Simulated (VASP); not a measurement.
# Cr(100), strained in VASP, part 3 of 4

How does Cr(100), strained behave as a surface?

VASP 6.6.1; PBEsol, spin-polarised from a ferromagnetic start; plane waves and PAW (Cr).

Still holding for the runs below: The magnetic state follows from one typed start and may not be the lowest.

So far. Step 2 (Relaxing the slab): The run ended after 7 ionic steps, 0.449 eV below its first step, once the forces on the free atoms met EDIFFG = -0.03.

**3. Potential and states of the slab (continued)**

The planar average of the electrostatic potential oscillates, so the rows of the table below give means over windows of 1.44 Å about each position, cut where the curve ends. Its maxima inside the range that stand out by 2 % of the span (Å: eV): 9.9: -8.17, 11.3: -6.85, 12.6: -6.85, 14.1: -8.17. Its minima: 9.3: -9.25, 10.5: -9.57, 12.0: -9.28, 13.4: -9.57, 14.6: -9.25.

Zero at the Fermi level. The planar average of the electrostatic potential by height; means over each step:

```
height (Å)  planar average of the electrostatic potential (eV)
      0.72                                                3.88
      2.16                                                3.88
      3.60                                                3.88
      5.04                                                3.88
      6.48                                                3.76
      7.92                                                1.11
      9.36                                               -8.08
     10.80                                               -8.26
     12.24                                               -8.03
     13.68                                               -8.71
     15.12                                               -5.58
     16.56                                                2.97
     18.00                                                3.84
     19.44                                                3.88
     20.88                                                3.88
     22.32                                                3.88
     23.76                                                3.88
```

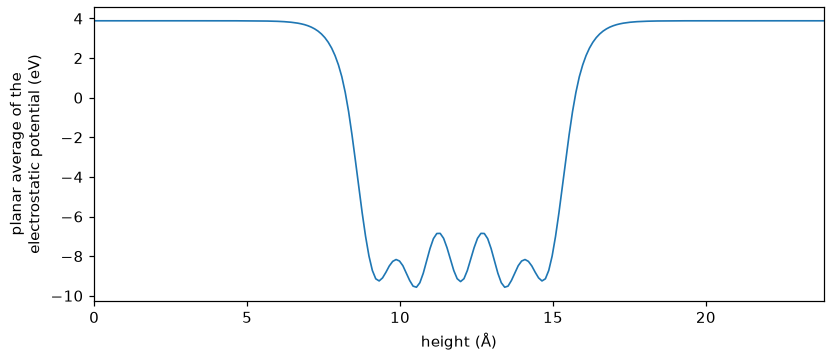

Planar average of the electrostatic potential against height.

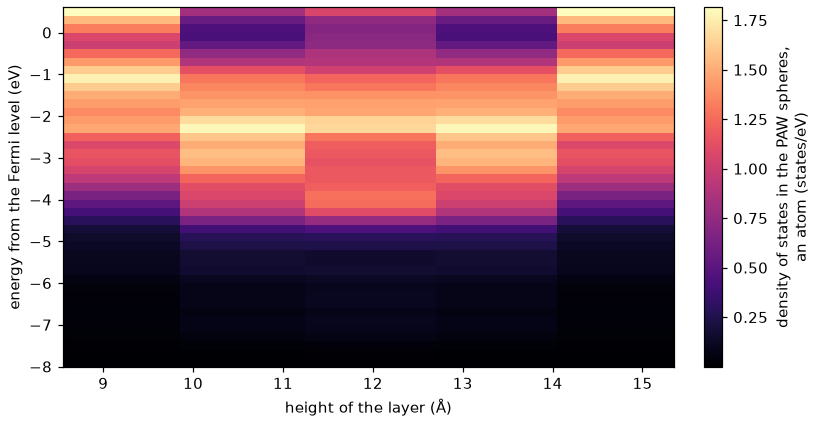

Density of states in the PAW spheres, an atom over height of the layer and energy from the Fermi level.

Spin down. Electronic bands along the path, in eV, zero at the Fermi level; # counts the bands kept:

```
point    #23    #24    #25    #26    #27   #28   #29   #30
    M  -0.75  -0.75  -0.72  -0.72   0.27  0.27  0.42  0.42
    Γ  -0.63  -0.59  -0.31  -0.31  -0.06  0.20  0.23  0.33
    X  -1.38  -1.38  -1.20  -1.20   0.60  0.60  0.61  0.61
    M  -0.75  -0.75  -0.72  -0.72   0.27  0.27  0.42  0.42
```

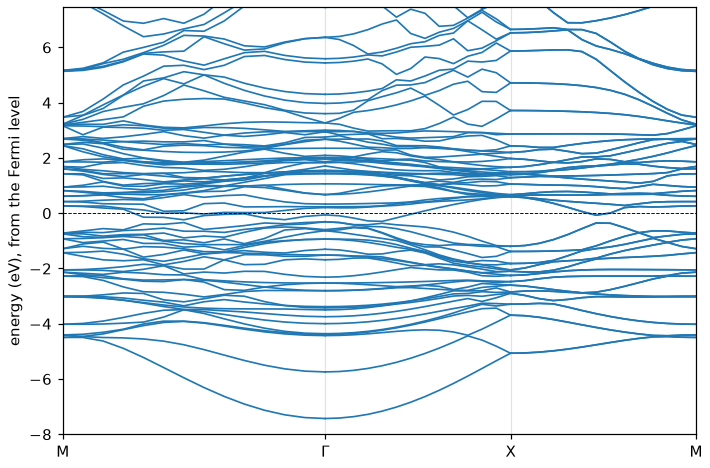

Electronic bands along the path.

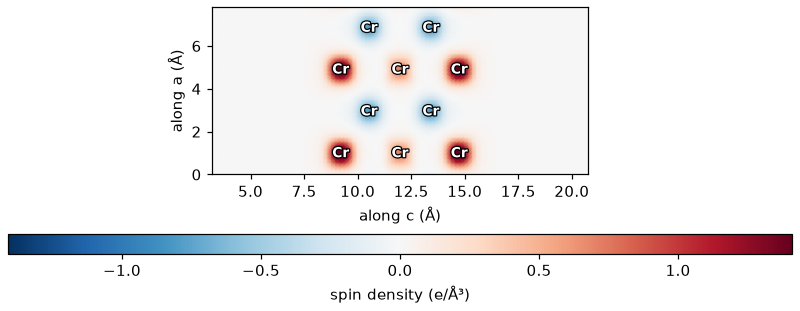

Spin density in the ca plane at fractional y = 0.000, with atoms of Cr within 0.2 Å of it. The map starts off the cell's origin, so that atoms lie inside it. The far vacuum is left out of the map.

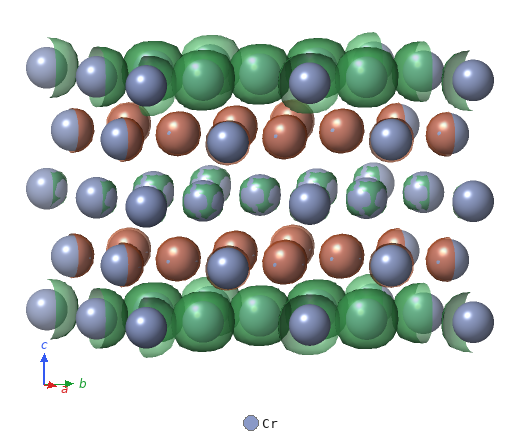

Surfaces of spin density = ±0.37 e/Å³, which hold about 50 % of the integral of its size. The two colours are the two signs. 2×2×1 cells are drawn.

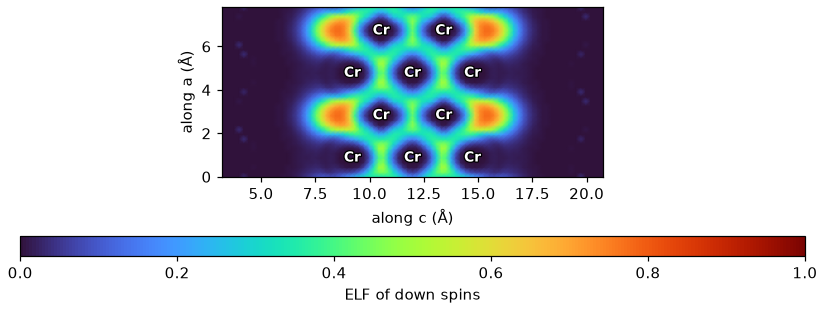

ELF of down spins in the ca plane at fractional y = 0.000, with atoms of Cr within 0.2 Å of it. It is the smooth field of the valence electrons, not physical close to the nuclei. The map starts off the cell's origin, so that atoms lie inside it. The far vacuum is left out of the map.

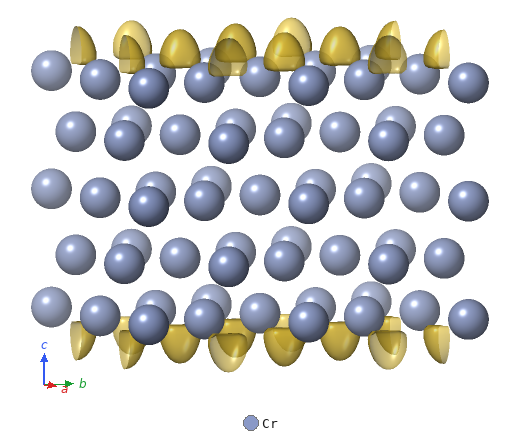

Surface of ELF of down spins = 0.7. 2×2×1 cells are drawn.

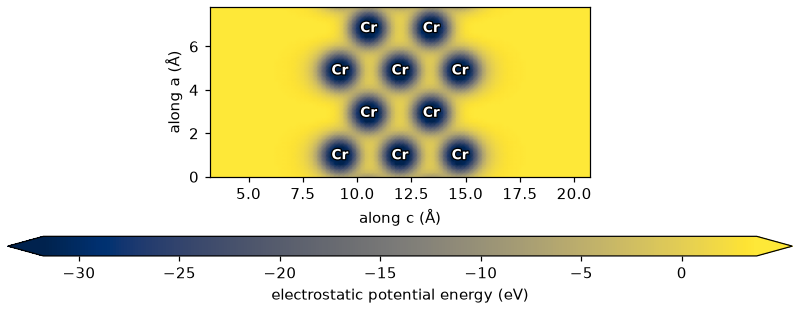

Electrostatic potential energy in the ca plane at fractional y = 0.000, with atoms of Cr within 0.2 Å of it. With pseudopotentials it is smooth inside the atoms' cores, unlike the true potential. The map starts off the cell's origin, so that atoms lie inside it. The far vacuum is left out of the map.

The map of layer states is cut here 0.5 eV above the Fermi level, so it leaves out the states above that.

The vacuum level lies 3.88 eV above the Fermi level at the upper face; both faces agree, as the slab has next to no dipole.

The program found no field-free point at its default tolerance, but its printed level agrees with the flat part of the planar average.

On this mesh the fine structure of the density of states is sampling noise, and high empty states may be cut by the number of bands.

**4. The slab in a field, field -0.1**

A field across the slab, with the atoms held, gives the electronic response: the dipole changes linearly with the field, and the energy has a linear term from the slab's own dipole and a quadratic one from its polarisability.

The input, INCAR:

```
SYSTEM = Cr
PREC = Normal
ENCUT = 300
EDIFF = 1E-06
NELM = 120
ISMEAR = -1
SIGMA = 0.1
LREAL = .FALSE.
ALGO = Fast
GGA = PS
NBANDS = 63
ISPIN = 2
MAGMOM = 3 3 3 3 3 3 3 3 3 3
LASPH = .TRUE.
LMAXMIX = 4
LORBIT = 11
LWAVE = .FALSE.
LCHARG = .FALSE.
KPAR = 4
IDIPOL = 3
LDIPOL = .TRUE.
DIPOL = 0.5 0.5 0.5
EFIELD = -0.1
LVHAR = .TRUE.
```

The input, POSCAR:

```
Cr
1.0
    3.9050000000      0.0000000000      0.0000000000
    0.0000000000      3.9050000000      0.0000000000
    0.0000000000      0.0000000000     23.9573297706
Cr
10
Direct
    0.0000000000      0.0000000000      0.3844826760
    0.5000000000      0.5000000000      0.3844826760
    0.0000000000      0.5000000000      0.4397956856
    0.5000000000      0.0000000000      0.4397956856
    0.0000000000      0.0000000000      0.5000000000
    0.5000000000      0.5000000000      0.5000000000
    0.0000000000      0.5000000000      0.5602043144
    0.5000000000      0.0000000000      0.5602043144
    0.0000000000      0.0000000000      0.6155173240
    0.5000000000      0.5000000000      0.6155173240
```

The input, KPOINTS:

```
Automatic mesh
0
Gamma
10 10 1
0 0 0
```

PAW data sets: Cr (PBE family, release 64).

Launch:

```bash
$ mpirun -np 4 vasp_std
```

Log:

```text
[banner, memory and clock lines left out]
running    4 mpi-ranks, on    1 nodes
 distrk:  each k-point on    1 cores,    4 groups
 distr:  one band on    1 cores,    1 groups

 POSCAR found type information on POSCAR Cr
 POSCAR found :  1 types and      10 ions
 [... a notice as in an earlier step ...]

 LDA part: xc-table for (Slater+PW92), standard interpolation
 POSCAR, INCAR and KPOINTS ok, starting setup
 FFT: planning ... GRIDC
 FFT: planning ... GRID_SOFT
 FFT: planning ... GRID
 WAVECAR not read
 entering main loop
       N       E                     dE             d eps       ncg     rms          rms(c)
DAV:   1     0.428124368833E+03    0.42812E+03   -0.16419E+04  5292   0.602E+02
DAV:   2    -0.691707986592E+02   -0.49730E+03   -0.44312E+03  5306   0.205E+02
DAV:   3    -0.102911738270E+03   -0.33741E+02   -0.30485E+02  5749   0.784E+01
DAV:   4    -0.104089074341E+03   -0.11773E+01   -0.11557E+01  5705   0.178E+01
DAV:   5    -0.104119813695E+03   -0.30739E-01   -0.30718E-01  6648   0.240E+00    0.495E+01
RMM:   6    -0.202056634444E+03   -0.97937E+02   -0.24213E+02  7496   0.879E+01    0.107E+02
RMM:   7    -0.725286804069E+02    0.12953E+03   -0.36135E+01  5489   0.387E+01    0.310E+01
RMM:   8    -0.194986060959E+03   -0.12246E+03   -0.55047E+01  6363   0.428E+01    0.879E+01
RMM:   9    -0.846879006491E+02    0.11030E+03   -0.13846E+01  5683   0.235E+01    0.408E+01
RMM:  10    -0.803461616710E+02    0.43417E+01   -0.12069E+01  5810   0.207E+01    0.364E+01
RMM:  11    -0.704256427583E+02    0.99205E+01   -0.39398E+00  5684   0.121E+01    0.190E+01
RMM:  12    -0.700239720883E+02    0.40167E+00   -0.10920E+00  5753   0.547E+00    0.158E+01
RMM:  13    -0.707224247324E+02   -0.69845E+00   -0.61051E-01  5728   0.390E+00    0.165E+01
RMM:  14    -0.734514692734E+02   -0.27290E+01   -0.16741E+00  6755   0.694E+00    0.152E+01
RMM:  15    -0.749251477294E+02   -0.14737E+01   -0.21335E+00  6631   0.627E+00    0.110E+01
RMM:  16    -0.754199689603E+02   -0.49482E+00   -0.39429E-01  5949   0.277E+00    0.121E+01
RMM:  17    -0.774482912066E+02   -0.20283E+01   -0.45745E-01  6396   0.294E+00    0.807E+00
RMM:  18    -0.795300649103E+02   -0.20818E+01   -0.46140E-01  6386   0.246E+00    0.662E+00
RMM:  19    -0.814089136685E+02   -0.18788E+01   -0.31695E-01  6339   0.195E+00    0.584E+00
RMM:  20    -0.852308577237E+02   -0.38219E+01   -0.97578E-01  7324   0.279E+00    0.376E+00
RMM:  21    -0.884698237901E+02   -0.32390E+01   -0.10779E+00  7363   0.277E+00    0.232E+00
RMM:  22    -0.914253481976E+02   -0.29555E+01   -0.14139E+00  7665   0.254E+00    0.158E+00
RMM:  23    -0.927098172235E+02   -0.12845E+01   -0.48784E-01  7186   0.167E+00    0.110E+00
RMM:  24    -0.937448224212E+02   -0.10350E+01   -0.70077E-01  7441   0.177E+00    0.835E-01
RMM:  25    -0.944347075746E+02   -0.68989E+00   -0.46214E-01  7281   0.130E+00    0.614E-01
RMM:  26    -0.946462381213E+02   -0.21153E+00   -0.21825E-01  7112   0.840E-01    0.500E-01
RMM:  27    -0.947552700398E+02   -0.10903E+00   -0.54914E-02  6693   0.504E-01    0.374E-01
RMM:  28    -0.948701689514E+02   -0.11490E+00   -0.59119E-02  6958   0.444E-01    0.254E-01
RMM:  29    -0.949113908541E+02   -0.41222E-01   -0.18665E-02  6749   0.263E-01    0.207E-01
RMM:  30    -0.949202148399E+02   -0.88240E-02   -0.15921E-02  6848   0.212E-01    0.181E-01
[...]
RMM:  41    -0.951760362582E+02   -0.20709E-04   -0.51225E-06  5289   0.532E-03    0.672E-03
RMM:  42    -0.951760375028E+02   -0.12446E-05   -0.99921E-07  4352   0.332E-03    0.552E-03
RMM:  43    -0.951760450196E+02   -0.75168E-05   -0.51398E-07  4009   0.201E-03    0.428E-03
RMM:  44    -0.951760548022E+02   -0.97826E-05   -0.25792E-07  3707   0.150E-03    0.333E-03
RMM:  45    -0.951760803138E+02   -0.25512E-04   -0.79469E-07  4130   0.162E-03    0.162E-03
RMM:  46    -0.951761040834E+02   -0.23770E-04   -0.63093E-07  4192   0.164E-03    0.210E-03
RMM:  47    -0.951761221461E+02   -0.18063E-04   -0.42511E-07  4036   0.142E-03    0.240E-03
RMM:  48    -0.951761276171E+02   -0.54711E-05   -0.18141E-07  3612   0.111E-03    0.215E-03
RMM:  49    -0.951761318772E+02   -0.42601E-05   -0.16240E-07  2929   0.803E-04    0.172E-03
RMM:  50    -0.951761334854E+02   -0.16082E-05   -0.66662E-08  2591   0.768E-04    0.122E-03
RMM:  51    -0.951761351531E+02   -0.16677E-05   -0.12785E-07  3310   0.837E-04    0.431E-04
RMM:  52    -0.951761359154E+02   -0.76225E-06   -0.55426E-08  2577   0.707E-04
   1 F= -.95176136E+02 E0= -.95026219E+02  d E =-.299833E+00  mag=     6.6217
```

Run time: 2.7 min. Hardware: 4 MPI ranks of AMD EPYC 9R45, shared host; peak memory 1.5 GiB.

OUTCAR, selected parts (step 4):

```text
The static configuration has the point symmetry D_4h.

 Found     21 irreducible k-points:

   NELECT =      60.0000    total number of electrons

 dipolmoment           0.000000      0.000000     -0.081120 electrons x Angstroem

 E-fermi :  -0.1624

 spin component 1
 k-point     1 :       0.0000    0.0000    0.0000
  band No.  band energies     occupation
    ...
     28      -0.8716      0.99917
     29      -0.8562      0.99903
     30      -0.8562      0.99903
     31      -0.4934      0.96476
     32      -0.4600      0.95149
     33       0.2692      0.01317
     34       0.3079      0.00898
     35       0.3962      0.00374
     36       0.6293      0.00036
     37       0.7927      0.00007
    ...

 k-point     2 :       0.1000    0.0000    0.0000
  band No.  band energies     occupation
    ...
     28      -0.9856      0.99973
     29      -0.7742      0.99780
     30      -0.7256      0.99643
     31      -0.3248      0.83532
     32      -0.2334      0.67041
     33      -0.0086      0.17682
     34       0.2784      0.01204
     35       0.3249      0.00759
     36       0.4245      0.00282
     37       0.6348      0.00035
    ...

 k-point     3 :       0.2000    0.0000    0.0000
  band No.  band energies     occupation
    ...
     28      -0.9685      0.99968
     29      -0.8529      0.99900
     30      -0.4535      0.94839
     31      -0.2098      0.61629
     32      -0.1823      0.54964
     33      -0.1514      0.47255
     34      -0.0720      0.28829
     35      -0.0221      0.19738
     36       0.1315      0.05027
     37       0.1545      0.04036
    ...

 k-point     4 :       0.3000    0.0000    0.0000
  band No.  band energies     occupation
    ...
     30      -0.6766      0.99419
     31      -0.6671      0.99361
     32      -0.6026      0.98790
     33      -0.4499      0.94661
     34      -0.2036      0.60144
     35      -0.1169      0.38818
     36      -0.0767      0.29797
     37       0.4562      0.00205
     38       0.4981      0.00135
     39       0.5008      0.00132
    ...

  Total        3.9227080      3.9227080     -0.1470040      0.0000000      0.0000000      0.0000000
  in kB       17.2034710     17.2034710     -0.6447022      0.0000000      0.0000000      0.0000000
  external PRESSURE =      11.2540800 kB  Pullay stress =       0.0000000 kB

 POSITION                                       TOTAL-FORCE (eV/Angst)
 -----------------------------------------------------------------------------------
      0.00000      0.00000      9.21118        -0.000000      0.000000      0.001750
      1.95250      1.95250      9.21118         0.000000      0.000000      0.001750
      0.00000      1.95250     10.53633        -0.000000      0.000000     -0.004602
      1.95250      0.00000     10.53633        -0.000000     -0.000000     -0.004602
      0.00000      0.00000     11.97866        -0.000000     -0.000000     -0.003554
      1.95250      1.95250     11.97866        -0.000000     -0.000000     -0.003554
      0.00000      1.95250     13.42100         0.000000      0.000000      0.001964
      1.95250      0.00000     13.42100        -0.000000      0.000000      0.001964
      0.00000      0.00000     14.74615        -0.000000     -0.000000      0.004442
      1.95250      1.95250     14.74615        -0.000000      0.000000      0.004442
 -----------------------------------------------------------------------------------
    total drift:                                0.000000      0.000000     -0.000275

  FREE ENERGIE OF THE ION-ELECTRON SYSTEM (eV)
  ---------------------------------------------------
  free  energy   TOTEN  =       -95.1761359154 eV

  energy  without entropy=      -94.8763027558  energy(sigma->0) =      -95.02621934

 vacuum level on the upper side and lower side of the slab         4.396         3.052

 total charge
# of ion       s       p       d       tot
------------------------------------------
    1        0.542   0.492   4.417   5.451
    2        0.542   0.492   4.417   5.451
    3        0.608   0.776   4.582   5.966
    4        0.608   0.776   4.582   5.966
    5        0.586   0.769   4.529   5.884
    6        0.586   0.769   4.529   5.884
    7        0.607   0.777   4.582   5.966
    8        0.607   0.777   4.582   5.966
    9        0.542   0.491   4.418   5.451
   10        0.542   0.491   4.418   5.451
--------------------------------------------------
tot          5.769   6.610  45.055  57.434

 magnetization (x)
# of ion       s       p       d       tot
------------------------------------------
    1        0.023   0.030   1.928   1.981
    2        0.023   0.030   1.928   1.981
    3       -0.014  -0.004  -0.862  -0.880
    4       -0.014  -0.004  -0.862  -0.880
    5        0.006  -0.014   0.752   0.743
    6        0.006  -0.014   0.752   0.743
    7       -0.014  -0.004  -0.867  -0.884
    8       -0.014  -0.004  -0.867  -0.884
    9        0.023   0.030   1.938   1.992
   10        0.023   0.030   1.938   1.992
--------------------------------------------------
tot          0.050   0.076   5.779   5.905

[... 8 parts as in an earlier step ...]

[... 9 further parts left out ...]
```

Numbers from this step:

```yaml
electronic_steps: 52
free_energy_toten: -95.1761 eV
energy_at_zero_smearing: -95.0262 eV
fermi_energy: -0.1624 eV
dipole_moment: 0, 0, -0.08112 e·Å
```

The planar average of the electrostatic potential oscillates, so the rows of the table below give means over windows of 1.44 Å about each position, cut where the curve ends. Its maxima inside the range that stand out by 2 % of the span (Å: eV): 6.2: 3.74, 9.9: -8.17, 11.3: -6.85, 12.6: -6.85, 14.1: -8.17, 23.5: 4.56. Its minima: 0.4: 3.21, 9.3: -9.25, 10.5: -9.57, 12.0: -9.28, 13.4: -9.57, 14.6: -9.25.

Zero at the Fermi level. Table of planar average of the electrostatic potential by height; means over each step:

```
height (Å)  planar average of the electrostatic potential (eV)
      0.72                                                3.32
      2.16                                                3.39
      3.60                                                3.53
      5.04                                                3.67
      6.48                                                3.68
      7.92                                                1.11
      9.36                                               -8.08
     10.80                                               -8.25
     12.24                                               -8.03
     13.68                                               -8.71
     15.12                                               -5.59
     16.56                                                2.99
     18.00                                                3.97
     19.44                                                4.15
     20.88                                                4.29
     22.32                                                4.44
     23.76                                                4.49
```

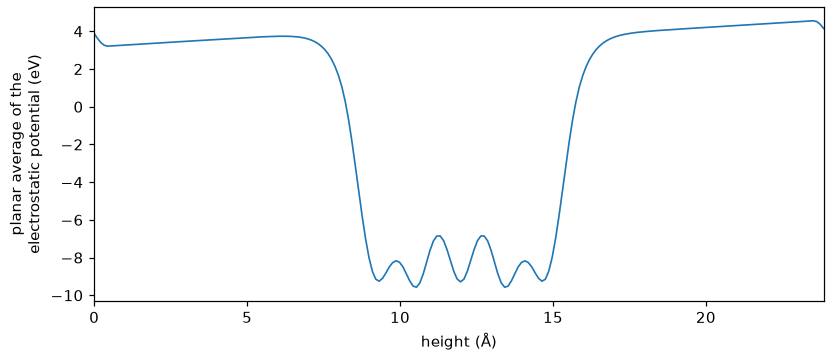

Planar average of the electrostatic potential, plotted against height.

VASP counts the dipole in electrons times Å, so a positive number points the physical dipole along −c. A positive EFIELD is likewise a physical field along −c.

Energy at zero smearing: -95.02622 eV.

(Part 3 of 4 ends here.)

[Lines on the potential files, build, host, timing and source positions are cut from VASP's logs without a mark.]

[Logs are printed without paths, hosts, clocks, repeated set-up lines and the standing remarks that a program may print on its own settings, such as how far it seeks lower states.]

[Hosts, paths, dates, database ids (printed as entryN), source tags and the programs' standing remarks are cut or masked in the printed files.]

[Runs that stopped without an error message from VASP are left out.]

[In band tables of VASP the shares of atoms and orbitals are scaled to a sum of 1 inside the atoms' spheres.]
